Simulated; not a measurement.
# TiMoSe4: one candidate of a structure search, part 2 of 3

Where does this trial cell of TiMoSe4 go when cell and atoms are let free?

DFT PBE, scalar-relativistic, plane waves, PAW.

## (3) Coarse relaxation

Contents of input.yaml:

```yaml
crystal:
  lattice:
    - [0.0, 4.0864139, 4.0864139]
    - [4.0864139, 0.0, 4.0864139]
    - [4.0864139, 4.0864139, 0.0]
  atoms:
    - { symbol: Ti, position: [0.0, 0.0, 0.0], spin: 1.0 }
    - { symbol: Mo, position: [0.75, 0.75, 0.75], spin: 1.0 }
    - { symbol: Se, position: [0.375, 0.375, 0.875] }
    - { symbol: Se, position: [0.375, 0.875, 0.375] }
    - { symbol: Se, position: [0.875, 0.375, 0.375] }
    - { symbol: Se, position: [0.375, 0.375, 0.375] }
basis:
  ecutwfc: 420
kpoints:
  mp_grid: { grid: [4, 4, 4] }
hamiltonian:
  xc: pbe
scf:
  occupations: { method: gaussian, width: 0.1 }
  lower_state_search: "off"
output:
  forces: true
  stress: true
  eigenvalues: true
  populations: true
magnetization:
  spin_polarized: true
relax:
  adjacent_minimum: "off"
  f_tol: 0.04
  max_steps: 70
  cell: { stress_tol: 0.4 }
```

Command:

```console
$ dft run input.yaml --threads 1 --pin off --max-ram 2560MiB --backend cpu --events-out ev --progress --plain --runs-dir out
```

The program printed:

```text
Warning: RAYON_NUM_THREADS=1 ignored (pool sized by the plan → 1); use --threads N
Engine: dft, x86_64-unknown-linux-gnu
Pseudopotentials: kind: paw
Pseudopotential: Ti, paw, valence charge 12, recommended cutoff 420 eV (normal), Ti.paw
Pseudopotential: Mo, paw, valence charge 14, recommended cutoff 420 eV (normal), Mo.paw
Pseudopotential: Se, paw, valence charge 16, recommended cutoff 420 eV (normal), Se.paw
Functional definition: PBE
  parameter kappa = 0.804
  parameter beta = 0.06672455060314922
  exchange = pbe_x(kappa = kappa, mu = beta*pi^2/3)
  correlation = pbe_c(beta = beta)
Crystal: 6 atoms, lattice volume = 136.476 Å³
Basis set: ecut = 420 eV, 2685 PW (Γ), exchange–correlation on 80×80×80 points (8 copies of the dense FFT grid, shifted against one another)
Bands: 56, of which v1, the nominal top of the filled ones, is band 45 counted from 1 (44 counted from 0)
Symmetry: 24 space group operations
Space group: F-43m (ITA 216), of the structure as read, at distance tolerance 5.1e-5 Å
Magnetic group: BNS 216.74 (UNI 1576), of the structure as read, at distance tolerance 5.1e-5 Å
k-points: 8 of 64 (time reversal used)
Non-local potential: Ti, projectors of the file, l = 0: 3, l = 1: 2, l = 2: 3, l = 3: 1
Non-local potential: Mo, projectors of the file, l = 0: 3, l = 1: 2, l = 2: 2, l = 3: 1
Non-local potential: Se, projectors of the file, l = 0: 2, l = 1: 2, l = 2: 3, l = 3: 1
PAW form: soft (Blöchl's): semilocal exchange-correlation on the pseudo side does not see the compensation charge
PAW one-centre angular grid: Ti, 590 points (default); XC on 64 Gauss nodes
PAW one-centre angular grid: Mo, 590 points (default); XC on 64 Gauss nodes
PAW one-centre angular grid: Se, 590 points (default); XC on 64 Gauss nodes
Initial density: superposition of atomic densities (chi_scale 0.1, normalization cell, long waves kept (reshape's long-wave potential 0.00 eV rms))
Starting moments: Σ|m| = 2 μB on 2 of 6 sites
Initial wavefunctions: pseudopotential atomic-orbital guess
Functional: x = pbe(κ = 0.804, μ = 0.2195149727645171), c = pbe(β = 0.06672455060314922)
SCF iter   1: F=—  HF=-29341.417222 eV  |F-HF|=—  |Δ(HF+E_count)|=         —  Δρ=1.86e-1 (↑1.66e-1 ↓1.86e-1)  dr2=3.71e2  dr2_m=7.23e-1  M=0.467 μB ∫|m|=0.487 μB  β_m=0.30  ethr=3.10e-3  ⟨swp⟩=6.2  Hψ=2971  notcnv=0
preconditioner: auto → Kerker (q_TF=auto, 2.545 Å⁻¹)  [metal: Δε(μ)=0.013 eV  Ē_g=6.832 eV  σ=0.100 eV  W_gap=0.07  n_scr=26 (ndim 8)  ℏωp=18.5 eV  f_vac=0.000  D(μ)=6.23/eV (n_scr^D=58)]
spin=Collinear: Kerker preconditioning applied to the charge; magnetization (m = ρ↑ − ρ↓) channel mixes plain (no charge-response kernel on spin).
SCF iter   2: F=—  HF=-29338.241806 eV  |F-HF|=—  |Δ(HF+E_count)|=    3.18e0  Δρ=1.03e-1 (↑1.03e-1 ↓8.33e-2)  dr2=9.20e1  dr2_m=4.35e-1  M=0.490 μB ∫|m|=0.512 μB  β_m=0.30  ethr=3.10e-3  ⟨swp⟩=4.0  Hψ=2353  notcnv=0  defer=58
SCF iter   3: F=—  HF=-29329.863171 eV  |F-HF|=—  |Δ(HF+E_count)|=    8.38e0  Δρ=6.78e-2 (↑6.78e-2 ↓4.52e-2)  dr2=2.73e1  dr2_m=1.89e-1  M=0.967 μB ∫|m|=0.976 μB  β_m=0.30  ethr=3.10e-3  ⟨swp⟩=3.7  Hψ=1936  notcnv=0  defer=60
SCF iter   4: F=—  HF=-29327.550621 eV  |F-HF|=—  |Δ(HF+E_count)|=    2.31e0  Δρ=5.43e-2 (↑5.43e-2 ↓3.83e-2)  dr2=1.94e1  dr2_m=9.48e-2  M=0.936 μB ∫|m|=0.948 μB  β_m=0.30  ethr=3.10e-3  ⟨swp⟩=2.9  Hψ=1505  notcnv=0  defer=54
SCF iter   5: F=—  HF=-29340.122950 eV  |F-HF|=—  |Δ(HF+E_count)|=    1.26e1  Δρ=1.90e-1 (↑1.85e-1 ↓1.90e-1)  dr2=3.85e2  dr2_m=7.90e-2  M=0.636 μB ∫|m|=0.642 μB  β_m=0.30  ethr=3.10e-3  ⟨swp⟩=4.1  Hψ=2889  notcnv=0  defer=50
SCF iter   6: F=—  HF=-29327.179771 eV  |F-HF|=—  |Δ(HF+E_count)|=    1.29e1  Δρ=5.15e-2 (↑5.15e-2 ↓4.27e-2)  dr2=2.71e1  dr2_m=2.88e-2  M=0.808 μB ∫|m|=0.821 μB  β_m=0.30  ethr=3.10e-3  ⟨swp⟩=3.8  Hψ=2279  notcnv=0  defer=39
SCF iter   7: F=—  HF=-29325.922895 eV  |F-HF|=—  |Δ(HF+E_count)|=    1.26e0  Δρ=3.49e-2 (↑3.49e-2 ↓2.87e-2)  dr2=1.05e1  dr2_m=2.13e-2  M=0.865 μB ∫|m|=0.887 μB  β_m=0.30  ethr=3.10e-3  ⟨swp⟩=2.2  Hψ=1176  notcnv=0  defer=36
SCF iter   8: F=—  HF=-29325.169022 eV  |F-HF|=—  |Δ(HF+E_count)|=   7.54e-1  Δρ=2.00e-2 (↑2.00e-2 ↓1.47e-2)  dr2=2.97e0  dr2_m=1.96e-2  M=0.915 μB ∫|m|=0.951 μB  β_m=0.30  ethr=3.10e-3  ⟨swp⟩=2.8  Hψ=1132  notcnv=0  defer=31
SCF iter   9: F=—  HF=-29325.006325 eV  |F-HF|=—  |Δ(HF+E_count)|=   1.63e-1  Δρ=7.75e-3 (↑3.98e-3 ↓7.75e-3)  dr2=1.92e-1  dr2_m=2.29e-2  M=1.026 μB ∫|m|=1.113 μB  β_m=0.30  ethr=3.10e-3  ⟨swp⟩=2.4  Hψ=1055  notcnv=0  defer=35
SCF iter  10: F=—  HF=-29325.022359 eV  |F-HF|=—  |Δ(HF+E_count)|=   1.60e-2  Δρ=9.86e-3 (↑4.79e-3 ↓9.86e-3)  dr2=3.86e-1  dr2_m=3.01e-2  M=1.081 μB ∫|m|=1.277 μB  β_m=0.30  ethr=2.13e-4  ⟨swp⟩=1.9  Hψ=1059  notcnv=0  defer=35
SCF iter  11: F=—  HF=-29325.217305 eV  |F-HF|=—  |Δ(HF+E_count)|=   1.95e-1  Δρ=2.16e-2 (↑2.16e-2 ↓1.58e-2)  dr2=3.89e0  dr2_m=3.28e-2  M=1.125 μB ∫|m|=1.357 μB  β_m=0.30  ethr=2.13e-4  ⟨swp⟩=2.8  Hψ=1735  notcnv=0  defer=35
SCF iter  12: F=—  HF=-29325.048524 eV  |F-HF|=—  |Δ(HF+E_count)|=   1.69e-1  Δρ=6.89e-3 (↑5.44e-3 ↓6.89e-3)  dr2=2.54e-2  dr2_m=4.61e-2  M=1.181 μB ∫|m|=1.618 μB  β_m=1.00  ethr=2.13e-4  ⟨swp⟩=2.5  Hψ=1702  notcnv=0  defer=39
SCF iter  13: F=—  HF=-29325.103269 eV  |F-HF|=—  |Δ(HF+E_count)|=   5.47e-2  Δρ=8.22e-3 (↑6.22e-3 ↓8.22e-3)  dr2=4.77e-2  dr2_m=6.12e-2  M=1.346 μB ∫|m|=2.253 μB  β_m=1.00  ethr=2.83e-5  ⟨swp⟩=2.0  Hψ=1380  notcnv=0  defer=44
SCF iter  14: F=—  HF=-29325.165065 eV  |F-HF|=—  |Δ(HF+E_count)|=   6.18e-2  Δρ=7.11e-3 (↑7.11e-3 ↓7.04e-3)  dr2=4.82e-3  dr2_m=6.18e-2  M=1.494 μB ∫|m|=2.885 μB  β_m=1.00  ethr=2.83e-5  ⟨swp⟩=2.4  Hψ=1403  notcnv=0  defer=44
SCF iter  15: F=—  HF=-29325.245525 eV  |F-HF|=—  |Δ(HF+E_count)|=   8.05e-2  Δρ=1.05e-2 (↑7.99e-3 ↓1.05e-2)  dr2=1.34e-1  dr2_m=9.30e-2  M=1.560 μB ∫|m|=3.619 μB  β_m=1.00  ethr=5.36e-6  ⟨swp⟩=2.8  Hψ=1715  notcnv=0  defer=44
SCF iter  16: F=—  HF=-29325.317128 eV  |F-HF|=—  |Δ(HF+E_count)|=   7.16e-2  Δρ=9.32e-3 (↑6.33e-3 ↓9.32e-3)  dr2=9.21e-2  dr2_m=6.76e-2  M=1.584 μB ∫|m|=4.221 μB  β_m=1.00  ethr=5.36e-6  ⟨swp⟩=2.8  Hψ=1791  notcnv=0  defer=44
SCF iter  17: F=—  HF=-29325.386554 eV  |F-HF|=—  |Δ(HF+E_count)|=   6.94e-2  Δρ=7.88e-3 (↑5.49e-3 ↓7.88e-3)  dr2=1.14e-1  dr2_m=4.25e-2  M=1.597 μB ∫|m|=4.678 μB  β_m=0.30  ethr=5.36e-6  ⟨swp⟩=2.8  Hψ=1735  notcnv=0  defer=44
Mixer restart at iter 17: flushing history
spin-set hold released at iteration 17 (site moments' squared step at or under half its running peak, from the soft ceiling on): the magnetisation degrees of freedom join the quasi-Newton model from the next iteration; the mixer history was flushed
SCF iter  18: F=—  HF=-29325.440785 eV  |F-HF|=—  |Δ(HF+E_count)|=   5.42e-2  Δρ=5.77e-3 (↑5.77e-3 ↓3.12e-3)  dr2=5.12e-2  dr2_m=1.92e-2  M=1.726 μB ∫|m|=4.667 μB  β_m=0.44  ethr=5.36e-6  ⟨swp⟩=2.2  Hψ=1706  notcnv=0  defer=44
SCF iter  19: F=—  HF=-29325.497087 eV  |F-HF|=—  |Δ(HF+E_count)|=   5.63e-2  Δρ=1.30e-2 (↑2.10e-3 ↓1.30e-2)  dr2=3.69e-1  dr2_m=6.77e-2  M=1.466 μB ∫|m|=5.002 μB  β_m=0.36  ethr=5.36e-6  ⟨swp⟩=2.4  Hψ=1770  notcnv=0  defer=40  recentre
SCF iter  20: F=—  HF=-29325.507097 eV  |F-HF|=—  |Δ(HF+E_count)|=   1.00e-2  Δρ=5.34e-3 (↑5.34e-3 ↓3.92e-3)  dr2=4.39e-2  dr2_m=2.19e-2  M=1.680 μB ∫|m|=4.983 μB  β_m=0.41  ethr=5.36e-6  ⟨swp⟩=2.5  Hψ=1738  notcnv=0  defer=38
SCF iter  21: F=—  HF=-29325.538791 eV  |F-HF|=—  |Δ(HF+E_count)|=   3.17e-2  Δρ=2.48e-3 (↑1.47e-3 ↓2.48e-3)  dr2=5.21e-3  dr2_m=4.34e-3  M=1.680 μB ∫|m|=5.225 μB  β_m=0.65  ethr=5.36e-6  ⟨swp⟩=2.8  Hψ=1804  notcnv=0  defer=36
SCF iter  22: F=—  HF=-29325.543192 eV  |F-HF|=—  |Δ(HF+E_count)|=   4.40e-3  Δρ=7.48e-4 (↑4.40e-4 ↓7.48e-4)  dr2=2.01e-3  dr2_m=2.14e-4  M=1.736 μB ∫|m|=5.288 μB  β_m=0.82  ethr=5.36e-6  ⟨swp⟩=2.1  Hψ=1304  notcnv=0  defer=34
SCF iter  23: F=—  HF=-29325.543750 eV  |F-HF|=—  |Δ(HF+E_count)|=   5.58e-4  Δρ=5.61e-4 (↑1.59e-4 ↓5.61e-4)  dr2=1.09e-3  dr2_m=9.99e-5  M=1.755 μB ∫|m|=5.320 μB  β_m=0.78  ethr=2.23e-6  ⟨swp⟩=2.2  Hψ=1302  notcnv=0  defer=34
SCF iter  24: F=—  HF=-29325.543724 eV  |F-HF|=—  |Δ(HF+E_count)|=   2.55e-5  Δρ=2.58e-4 (↑6.19e-5 ↓2.58e-4)  dr2=1.37e-4  dr2_m=2.90e-5  M=1.755 μB ∫|m|=5.335 μB  β_m=0.80  ethr=1.21e-6  ⟨swp⟩=1.9  Hψ=1259  notcnv=0  defer=34
SCF iter  25: F=—  HF=-29325.543750 eV  |F-HF|=—  |Δ(HF+E_count)|=   2.51e-5  Δρ=4.12e-5 (↑1.66e-5 ↓4.12e-5)  dr2=2.58e-6  dr2_m=6.54e-7  M=1.753 μB ∫|m|=5.333 μB  β_m=0.90  ethr=1.52e-7  ⟨swp⟩=1.9  Hψ=923  notcnv=0  defer=32
SCF iter  26: F=—  HF=-29325.543752 eV  |F-HF|=—  |Δ(HF+E_count)|=   2.81e-6  Δρ=1.63e-5 (↑7.10e-6 ↓1.63e-5)  dr2=3.87e-7  dr2_m=1.38e-7  M=1.753 μB ∫|m|=5.333 μB  β_m=0.95  ethr=2.86e-9  ⟨swp⟩=2.0  Hψ=1599  notcnv=0  defer=36
iter 27 did not close the SCF: its close was put off until two iterations running show no level that it waits for move by more than its bar (scf_convergence_deferred on its scf_iter line)
SCF iter  27: F=-29325.543752 eV  HF=-29325.543753 eV  |F-HF|=4.97e-8  |Δ(HF+E_count)|=   1.53e-7  Δρ=3.70e-6 (↑2.67e-6 ↓3.70e-6)  dr2=6.91e-8  dr2_m=5.99e-9  M=1.752 μB ∫|m|=5.332 μB  β_m=0.97  ethr=1.11e-10  ⟨swp⟩=8.0  Hψ=3613  notcnv=0
iter 28 did not close the SCF: its close was put off until two iterations running show no level that it waits for move by more than its bar (scf_convergence_deferred on its scf_iter line)
SCF iter  28: F=-29325.543752 eV  HF=-29325.543753 eV  |F-HF|=4.29e-8  |Δ(HF+E_count)|=   1.17e-8  Δρ=3.83e-6 (↑1.24e-6 ↓3.83e-6)  dr2=4.86e-8  dr2_m=4.51e-9  M=1.752 μB ∫|m|=5.333 μB  β_m=0.98  ethr=7.68e-11  ⟨swp⟩=2.0  Hψ=2454  notcnv=0
SCF iter  29: F=-29325.543753 eV  HF=-29325.543753 eV  |F-HF|=4.37e-11  |Δ(HF+E_count)|=  8.59e-10  Δρ=6.50e-7 (↑4.58e-7 ↓6.50e-7)  dr2=4.82e-10  dr2_m=3.19e-10  M=1.752 μB ∫|m|=5.333 μB  ethr=5.40e-11  ⟨swp⟩=1.8  Hψ=2145  notcnv=0
SCF 1 converged in 29 iterations: F = -29325.543753 eV  dr2 = 4.82e-10
relax step   1: F+E_penalty+E_count = -29325.54375252 eV  Δ(F+E_penalty+E_count) = +0.000e0 eV  max|allowed force component| = 6.358e-3 eV/Å  Δτ_max = 0.0000 Å  P = -4.149 GPa  Ω = 136.476 Å³  (29 SCF iters, dr2 threshold 1.00e-7 eV, accepted)
[... 23 lines left out ...]
relax step   2: F+E_penalty+E_count = -29325.75006496 eV  Δ(F+E_penalty+E_count) = -2.063e-1 eV  max|allowed force component| = 1.379e-3 eV/Å  Δτ_max = 0.0012 Å  P = -1.038 GPa  Ω = 124.184 Å³  energy of the carried Pulay correction = +1.201e-3 eV  (13 SCF iters, dr2 threshold 6.00e-7 eV, accepted)
[... 22 lines left out ...]
relax step   3: F+E_penalty+E_count = -29325.76136601 eV  Δ(F+E_penalty+E_count) = -1.130e-2 eV  max|allowed force component| = 5.045e-3 eV/Å  Δτ_max = 0.0003 Å  P = +0.085 GPa  Ω = 120.562 Å³  energy of the carried Pulay correction = +1.576e-3 eV  (13 SCF iters, dr2 threshold 6.00e-7 eV, accepted)
[... 12 lines left out ...]
relax step   4: F+E_penalty+E_count = -29325.75965602 eV  Δ(F+E_penalty+E_count) = +1.710e-3 eV  max|allowed force component| = 5.030e-3 eV/Å  Δτ_max = 0.0000 Å  P = +0.087 GPa  Ω = 120.562 Å³  stress off target by 8.73e-2 GPa  SCF on the basis re-selected at this cell (its energy is not comparable with the rows above)  (6 SCF iters)
basis re-selected at this cell: Δ(F+E_penalty+E_count) = +1.710e-3 eV, ΔP = +0.002 GPa vs the last step (what re-selecting the basis moved, of the pressure what is left beyond the Pulay correction that the steps carried, after the strain that the cell walked since its last selection, with what the two solves' SCF thresholds leave and, on support functions, any second-order correction that the steps lacked; it is no measure of the basis error at this ecutwfc). This SCF's stress stands 8.73e-2 GPa from its target on what of the cell is left free (relax.cell.stress_tol is 4.00e-1 GPa) and its largest allowed force component is 5.03e-3 eV/Å (relax.f_tol is 4.00e-2 eV/Å): within both
SCF converged after 6 iterations
Magnetization: 0.8637 μB (45.4318 up, 44.5682 down)
Absolute magnetization: 4.0234 μB (∫|ρ↑−ρ↓|, with the PAW one-centre terms)
Spin contamination: 1.3516 ħ² per cell (⟨S²⟩ above its minimum at these occupations)
Per-site moments (μB) at R_I (Å): [(-1.2256362439719506, 1.3411813077256451), (2.230611221363165, 1.3409728663180618), (-0.037928988001635015, 1.14269659509156), (-0.03792898800163479, 1.14269659509156), (-0.03792898800163518, 1.14269659509156), (-0.03792898800163495, 1.14269659509156)]
Free energy (F): -29325.759656 eV
Harris-Foulkes:  -29325.759656 eV  (|F-HF|=9.46e-10)
Internal energy: -29325.708890 eV  (E = F + TS)
E sigma→0 (E₀):  -29325.734273 eV
Entropy (-TS):   -0.050766 eV (-8.461 meV/atom)
Fermi energy:    12.896289 eV
--- Per-component energies (eV) ---
  E_band       = -1645.280906
  E_kinetic    = 1180.150887
  E_local      = -10610.048371  (includes V_loc(G=0)·N_el)
  E_nonlocal   = -2216.978994
  E_hartree    = 5094.649515
  E_xc         = -693.597470
  E_vxc        = -738.044698  (∫ρ·V_xc dr)
  E_paw        = -11900.007335  (= ΣΔE_a)
  E_vpaw       = 550.336933  (= ΣTr[D̂ρ^β])
  E_aug_tail   = -0.002165  (compensation charges beyond the density's cutoff)
  E_ewald      = -10179.874958
  E_smearing   = -0.050766  (= −TS)
  E_closure    = -0.000000  (closes the sum)
  Σ components = -29325.759656   (vs F -29325.759656, Δ=0.00e0)
--- Forces (eV/Å), atoms counted from 1 ---
  atom   1  Ti    -0.00000000     0.00000000    -0.00000000
  atom   2  Mo     0.00000000    -0.00000000     0.00000000
  atom   3  Se     0.00503037     0.00503037    -0.00503037
  atom   4  Se     0.00503037    -0.00503037     0.00503037
  atom   5  Se    -0.00503037     0.00503037     0.00503037
  atom   6  Se    -0.00503037    -0.00503037    -0.00503037
  max |Σ_I F_I| component: 1.39e-17 eV/Å
--- Stress (GPa, compression-positive) ---
        0.087275       0.000000       0.000000
        0.000000       0.087275      -0.000000
        0.000000      -0.000000       0.087275
  P = ⅓ Tr σ = 0.0873 GPa (0.873 kbar)
--- Band table (eV; the first three rows and the last of 16) ---
  k-point 0 ↑: bands = ["-48.7261", "-44.1138", "-36.1554", "-36.1360", "-36.1360", "-36.1360", "-36.1260", "-36.1260", "-36.1148", "-36.1148", "-36.1148", "-36.0961", "-36.0961", "-36.0961", "-36.0501", "-36.0501", "-36.0501", "-36.0466", "-36.0466", "-36.0415", "-36.0415", "-36.0415", "-22.8801", "-22.8801", "-22.8801", "-20.3679", "-20.3679", "-20.3679", "-4.0720", "0.1966", "0.1966", "0.1966", "3.9414", "6.4035", "6.4035", "6.4035", "7.5782", "7.5782", "11.0420", "11.9651", "11.9651", "11.9651", "12.9372", "12.9372", "14.0496", "14.0496", "14.0496", "14.2550", "14.2550", "14.2550", "14.6196", "14.6196", "15.1713", "15.1713", "15.1713", "15.6398"]
[... 3 lines left out ...]
--- Relaxed structure (3 steps of the walk, 3 accepted, 1 SCFs on fresh bases) ---
  F+E_penalty+E_count = -29325.75965602 eV   max|allowed force component| = 5.030e-3 eV/Å   (the final SCF, on the basis selected at the relaxed cell)
  cell:  # Å, volume = 120.5619 Å³
    - [-2.8534083384215305e-33, 3.92096888840996, 3.92096888840996]
    - [3.92096888840996, -2.1910099741451035e-33, 3.92096888840996]
    - [3.92096888840996, 3.92096888840996, -9.120715938883107e-33]
  atoms:
    - { symbol: Ti, position: [-3.3164842053980434e-21, 8.843957881061334e-21, -7.738463145928796e-21] }
    - { symbol: Mo, position: [0.7499999999999999, 0.7499999999999999, 0.7499999999999999] }
    - { symbol: Se, position: [0.37510685701574964, 0.37510685701574964, 0.8746794289527509] }
    - { symbol: Se, position: [0.37510685701574964, 0.8746794289527509, 0.37510685701574964] }
    - { symbol: Se, position: [0.8746794289527509, 0.37510685701574964, 0.37510685701574964] }
    - { symbol: Se, position: [0.37510685701574964, 0.37510685701574964, 0.37510685701574964] }
--- Löwdin populations: 6 sites ---
  site symbol       q [e]    m [muB]
     0     Ti     11.4184    -1.4494
     1     Mo     13.9110     2.5270
     2     Se     16.0363    -0.0448
     3     Se     16.0363    -0.0448
     4     Se     16.0363    -0.0448
     5     Se     16.0363    -0.0448
  spilling = 0.005839 (of n_electrons = 90.000000)
```

It took 1.7 min on 1 thread of Intel Xeon Platinum 8259CL at 2.50GHz (Skylake/Cascade Lake), shared host; peak memory 0.5 GiB.

Relaxation path:

| step | energy from step 1 (eV/cell) | largest force component (eV/Å) | pressure (GPa) | volume (Å³) |
| --- | --- | --- | --- | --- |
| 1 | 0.0000 | 0.0064 | -4.15 | 136.48 |
| 2 | -0.2063 | 0.0014 | -1.04 | 124.18 |
| 3 | -0.2176 | 0.0050 | 0.08 | 120.56 |
| 4 | -0.2159 | 0.0050 | 0.09 | 120.56 |

Step 1 is the start. Step 4 repeats the geometry before it on a plane-wave basis chosen anew for that cell, so its energy need not be comparable with the rows above.

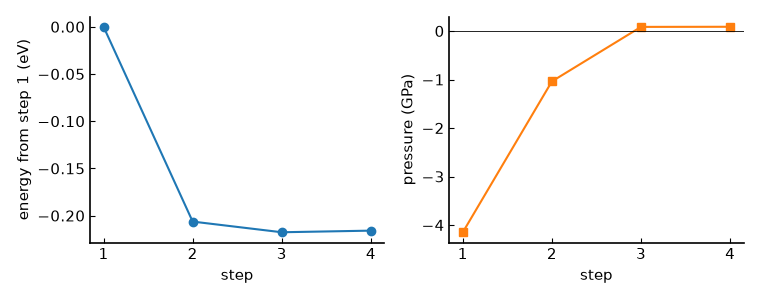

Energy and pressure along the relaxation.

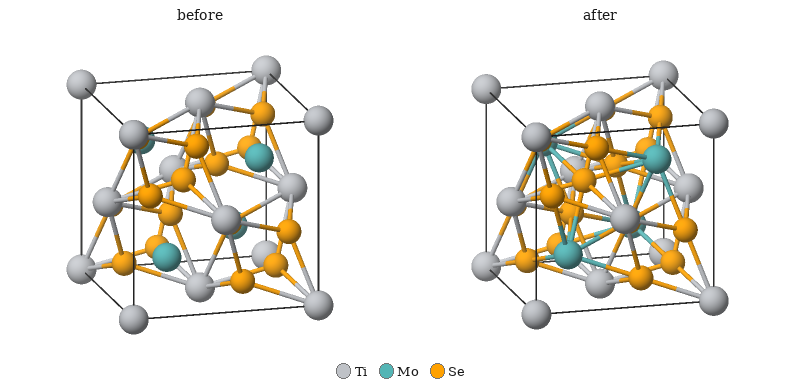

Before and after, at one scale.

Lengths and angles in the start's conventional setting:

|  | before | after | change |
| --- | --- | --- | --- |
| a (Å) | 8.173 | 7.842 | -4.0 % |
| b (Å) | 8.173 | 7.842 | -4.0 % |
| c (Å) | 8.173 | 7.842 | -4.0 % |
| volume (Å³/atom) | 22.75 | 20.09 | -11.7 % |
| shortest distance (Å) | 2.890 | 2.770 | -4.1 % |
| space group (0.01 Å) | F-43m | F-43m | same |

The run keeps the 24 symmetry operations of the start, so it could not have lowered the symmetry.

Per atom:

```csv
atom,moment in the atom's sphere (μB),Löwdin electrons
Ti1,-1.23,11.42
Mo2,2.23,13.91
Se3,-0.04,16.04
Se4,-0.04,16.04
Se5,-0.04,16.04
Se6,-0.04,16.04
```

The Löwdin counts miss 0.53 of the 90 electrons, which the atomic orbitals do not span, so they are no charges.

(Part 2 of 3 ends here.)
